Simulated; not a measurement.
# SiH2F2 (SiF2H2): the energy, rung by rung

SiH2F2 has 5 atoms, charge 0, and is taken as a singlet. SMILES: `[H][Si]([H])(F)F`. Geometry: relaxed at GFN2-xTB.

```tsv
atom	x (Å)	y (Å)	z (Å)
Si	-0.0914	0.0006	-0.0643
F	0.0092	-0.0188	1.5265
F	1.4360	0.0106	-0.5197
H	-0.6801	1.2578	-0.4555
H	-0.6737	-1.2502	-0.4869
```

Each level gives the energy change with the Si1–F2 bond stretched from 1.594 to 2.391 Å (eV). The values are calculated.

```
                        level                    kind  program  value (eV)  less FCI/STO-3G  CPU time (all runs)
       HF/STO-3G (restricted)            Hartree–Fock  unnamed        4.99            +2.01               0.22 s
    SVWN5/STO-3G (restricted)                     LDA  unnamed        3.47            +0.49                1.6 s
     BLYP/STO-3G (restricted)                     GGA  unnamed        3.05            +0.07                2.5 s
      PBE/STO-3G (restricted)                     GGA  unnamed        3.13            +0.15                2.5 s
   revPBE/STO-3G (restricted)                     GGA  unnamed        3.00            +0.02                2.5 s
     PBE0/STO-3G (restricted)           global hybrid  unnamed        3.66            +0.68                2.4 s
CAM-B3LYP/STO-3G (restricted)  range-separated hybrid  unnamed        3.85            +0.87                2.9 s
  wB97M-V/STO-3G (restricted)  range-separated hybrid  unnamed        3.89            +0.91                 39 s
                   FCI/STO-3G      exact in the basis  unnamed        2.98             0.00                8.2 s
```

FCI/STO-3G is exact within its basis and frozen core, so for wave-function methods in that basis the difference is their error; functionals converge differently with the basis, so for them it is only a difference. Spin-restricted single references rise too steeply as a bond breaks, Hartree–Fock most of all. The first shape isn't each level's own minimum. The values span 2.98 to 4.99 eV. All rows use very small basis sets, so even the best lies far from the true value. CPU times are rough (shared hosts): they show what a rung costs within a factor of a few.

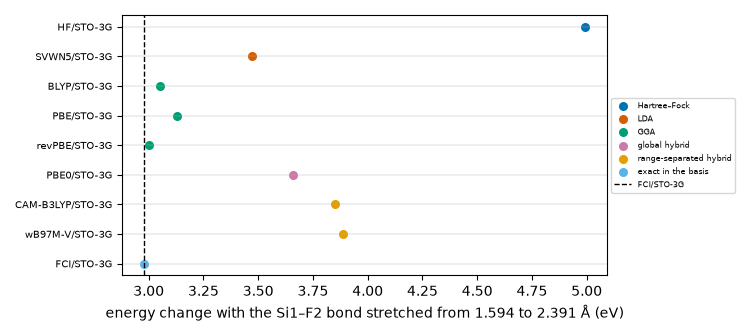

The values of the table, level by level.

Cost: 18 timed runs behind this (inputs of 5 atoms) took 0.12 to 21 s of wall time each (median 1.2 s), on one thread of Arm Neoverse V1. Launch command of the longest: `dft run molecule.yaml --threads 1 --pin off --max-ram 2610MiB --events-out events.jsonl --progress --plain --runs-dir runs`. The machines were shared, so the times are rough. The program was a development build.
